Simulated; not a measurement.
**Run report: YbZn, single-point calculation**

- system: YbZn (Pm-3m, 2 atoms in the cell)
- method: DFT PBE, scalar-relativistic, plane waves, PAW, no spin polarisation

The structure was built on a prototype by a generator; it need not be a known phase. Figures and captions count atoms from 1; the log counts them from 0 in places.

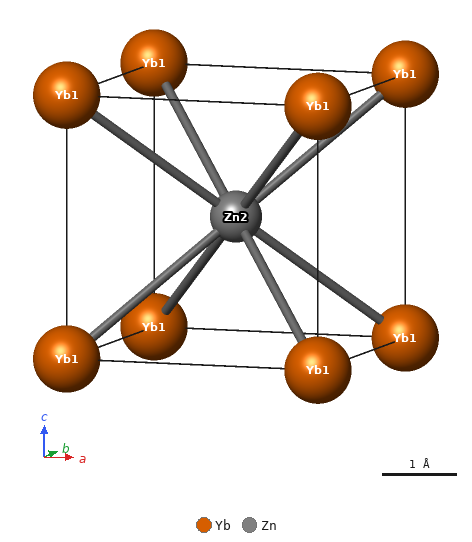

*The input geometry (ball-and-stick view of the cell of the calculation, seen slightly off an axis; atoms are numbered from 1 in the order of the input).*

Near neighbours in the crystal (not all of them lie inside the picture): Yb has 8 Zn at 3.14 Å; Zn has 8 Yb at 3.14 Å.

Results in brief:

```json
{"quantity": "outcome", "value": "converged"}
{"quantity": "space group (tolerance 0.01 Å)", "value": "Pm-3m (221)"}
{"quantity": "electrons treated", "value": "36"}
{"quantity": "free energy", "value": "−17114.7074 eV"}
{"quantity": "Fermi energy", "value": "11.307 eV"}
{"quantity": "gap on the k-point mesh", "value": "none (metallic)"}
{"quantity": "pressure", "value": "−1.48 GPa"}
{"quantity": "largest force (length of the vector)", "value": "under 0.001 eV/Å"}
{"quantity": "hardware", "value": "4 threads of Arm Neoverse V1, 24 GiB of memory available, shared host"}
{"quantity": "wall time", "value": "0.73 s (CPU time 2.2 s)"}
{"quantity": "peak memory", "value": "0.34 GiB"}
```

The input:
```yaml
crystal:
  lattice:
    - [3.6289993118, 0.0, 0.0]
    - [0.0, 3.6289993118, 0.0]
    - [0.0, 0.0, 3.6289993118]
  atoms:
    - { symbol: Yb, position: [0.0, 0.0, 0.0] }
    - { symbol: Zn, position: [0.5, 0.5, 0.5] }
basis:
  ecutwfc: 420
kpoints:
  mp_grid: { grid: [6, 6, 6] }
hamiltonian:
  xc: pbe
scf:
  occupations: { method: gaussian, width: 0.1 }
output:
  forces: true
  stress: true
  eigenvalues: true
```

Launch command:
```bash
dft run input.yaml --threads 4 --pin off --max-ram 10240MiB --backend cpu --events-out ev --progress --plain --runs-dir out
```

Log:
```
Engine: dft, aarch64-unknown-linux-gnu
Pseudopotentials: kind: paw
Pseudopotential: Yb, paw, valence charge 24, recommended cutoff 420 eV (normal), Yb.paw
Pseudopotential: Zn, paw, valence charge 12, recommended cutoff 420 eV (normal), Zn.paw
Functional definition: PBE
  parameter kappa = 0.804
  parameter beta = 0.06672455060314922
  exchange = pbe_x(kappa = kappa, mu = beta*pi^2/3)
  correlation = pbe_c(beta = beta)
Crystal: 2 atoms, lattice volume = 47.793 Å³
Basis set: ecut = 420 eV, 925 PW (Γ), exchange–correlation on 50×50×50 points (8 copies of the dense FFT grid, shifted against one another)
Bands: 22, of which v1, the nominal top of the filled ones, is band 18 counted from 1 (17 counted from 0)
Symmetry: 48 space group operations
Space group: Pm-3m (ITA 221), of the structure as read, at distance tolerance 3.6e-5 Å
k-points: 20 of 216
Non-local potential: Yb, projectors of the file, l = 0: 3, l = 1: 2, l = 2: 2, l = 3: 3
Non-local potential: Zn, projectors of the file, l = 0: 2, l = 1: 2, l = 2: 3, l = 3: 1
PAW form: soft (Blöchl's): semilocal exchange-correlation on the pseudo side does not see the compensation charge
PAW one-centre angular grid: Yb, 590 points (default); XC on 64 Gauss nodes
PAW one-centre angular grid: Zn, 590 points (default); XC on 64 Gauss nodes
Initial density: superposition of atomic densities (neutral atoms: chi_scale 0, normalization atom), corrected by the library's trained network
Initial wavefunctions: pseudopotential atomic-orbital guess
Functional: x = pbe(κ = 0.804, μ = 0.2195149727645171), c = pbe(β = 0.06672455060314922)
SCF iter   1: F=—  HF=-17114.724742 eV  |F-HF|=—  |Δ(HF+E_count)|=         —  Δρ=1.71e-2  dr2=1.36e-1  ethr=1.77e-3  ⟨swp⟩=6.0  Hψ=2008  notcnv=0
preconditioner: auto → Resta (q_TF=auto, 2.602 Å⁻¹)  ε∞=12.0  [insulator: Δε(μ)=0.233 eV  Ē_g=9.437 eV  σ=0.100 eV  W_gap=0.86  n_scr=18 (ndim 8)  ℏωp=31.3 eV  f_vac=0.000  D(μ)=0.84/eV (n_scr^D=6)  ε∞_Penn≈12.0]
SCF iter   2: F=—  HF=-17114.710445 eV  |F-HF|=—  |Δ(HF+E_count)|=   1.43e-2  Δρ=5.16e-3  dr2=1.47e-2  ethr=3.79e-4  ⟨swp⟩=1.9  Hψ=810  notcnv=0  defer=1
SCF iter   3: F=—  HF=-17114.707937 eV  |F-HF|=—  |Δ(HF+E_count)|=   2.51e-3  Δρ=1.86e-3  dr2=2.62e-3  ethr=4.09e-5  ⟨swp⟩=1.4  Hψ=512  notcnv=0  defer=1
SCF iter   4: F=—  HF=-17114.707381 eV  |F-HF|=—  |Δ(HF+E_count)|=   5.56e-4  Δρ=4.52e-4  dr2=4.49e-5  ethr=7.27e-6  ⟨swp⟩=2.1  Hψ=648  notcnv=0  defer=2
SCF iter   5: F=—  HF=-17114.707483 eV  |F-HF|=—  |Δ(HF+E_count)|=   1.02e-4  Δρ=3.22e-4  dr2=3.47e-5  ethr=1.25e-7  ⟨swp⟩=2.8  Hψ=903  notcnv=0  defer=1
SCF iter   6: F=—  HF=-17114.707447 eV  |F-HF|=—  |Δ(HF+E_count)|=   3.67e-5  Δρ=1.12e-4  dr2=3.52e-6  ethr=9.63e-8  ⟨swp⟩=3.1  Hψ=695  notcnv=0  defer=2
SCF iter   7: F=—  HF=-17114.707446 eV  |F-HF|=—  |Δ(HF+E_count)|=   4.74e-7  Δρ=4.17e-5  dr2=4.87e-7  ethr=9.79e-9  ⟨swp⟩=2.5  Hψ=828  notcnv=0  defer=2
SCF iter   8: F=—  HF=-17114.707446 eV  |F-HF|=—  |Δ(HF+E_count)|=   4.22e-7  Δρ=1.10e-5  dr2=5.49e-8  ethr=2.78e-10  ⟨swp⟩=8.1  Hψ=2476  notcnv=0
SCF iter   9: F=-17114.707446 eV  HF=-17114.707446 eV  |F-HF|=2.43e-9  |Δ(HF+E_count)|=   4.76e-8  Δρ=2.87e-6  dr2=4.93e-9  ethr=1.53e-10  ⟨swp⟩=5.2  Hψ=1886  notcnv=0
SCF 1 converged in 9 iterations: F = -17114.707446 eV  dr2 = 4.93e-9
  greatest PAW one-centre occupation: 0.997 electrons in one spin orbital (limit 2), on the Yb atom at site 0 (counted from 0), in its partial waves of l = 0
SCF converged after 9 iterations
Free energy (F): -17114.707446 eV
Harris-Foulkes:  -17114.707446 eV  (|F-HF|=2.43e-9)
Internal energy: -17114.700847 eV  (E = F + TS)
E sigma→0 (E₀):  -17114.704146 eV
Entropy (-TS):   -0.006599 eV (-3.299 meV/atom)
Fermi energy:    11.306904 eV
--- Per-component energies (eV) ---
  E_band       = 75.727254
  E_kinetic    = 486.913825
  E_local      = -7580.232762  (includes V_loc(G=0)·N_el)
  E_nonlocal   = 1154.798889
  E_hartree    = 3269.920878
  E_xc         = -301.888162
  E_vxc        = -256.972183  (∫ρ·V_xc dr)
  E_paw        = -9174.828102  (= ΣΔE_a)
  E_vpaw       = -268.616580  (= ΣTr[D̂ρ^β])
  E_aug_tail   = -0.000345  (compensation charges beyond the density's cutoff)
  E_ewald      = -4969.385068
  E_smearing   = -0.006599  (= −TS)
  E_closure    = 0.000000  (closes the sum)
  Σ components = -17114.707446   (vs F -17114.707446, Δ=0.00e0)
--- Forces (eV/Å), atoms counted from 1 ---
  atom   1  Yb    -0.00000000    -0.00000000     0.00000000
  atom   2  Zn     0.00000000     0.00000000    -0.00000000
  max |Σ_I F_I| component: 2.41e-29 eV/Å
--- Stress (GPa, compression-positive) ---
       -1.481667      -0.000000       0.000000
       -0.000000      -1.481667       0.000000
        0.000000       0.000000      -1.481667
  P = ⅓ Tr σ = -1.4817 GPa (-14.817 kbar)
--- Band table (eV; the first three rows and the last of 20) ---
  k-point 0: bands = ["-40.1438", "-12.3979", "-12.3979", "-12.3979", "4.2384", "4.2498", "4.2498", "4.4172", "4.4172", "4.4172", "10.9400", "10.9400", "10.9400", "10.9430", "10.9430", "10.9430", "10.9736", "12.3950", "12.3950", "16.0692", "16.0692", "16.0692"]
  k-point 1: bands = ["-40.1419", "-12.4588", "-12.3928", "-12.3928", "4.2606", "4.2855", "4.4084", "4.4084", "4.4204", "4.6396", "10.8990", "10.9321", "10.9468", "10.9468", "10.9570", "10.9570", "10.9719", "11.8161", "12.5300", "15.0786", "15.0786", "15.4943"]
  k-point 2: bands = ["-40.1381", "-12.5779", "-12.3825", "-12.3825", "4.2823", "4.3554", "4.3911", "4.3911", "4.4267", "5.7720", "9.7253", "10.9135", "10.9561", "10.9561", "10.9587", "10.9685", "10.9959", "10.9959", "12.8352", "14.0887", "14.0887", "16.6564"]
  k-point 19: bands = ["-40.1216", "-12.5729", "-12.5729", "-12.5729", "4.3224", "4.3224", "4.3224", "4.5299", "4.5299", "10.1301", "10.1301", "10.1301", "10.1340", "10.9486", "10.9486", "10.9486", "10.9985", "10.9985", "10.9985", "11.6293", "16.4371", "16.4371"]
```
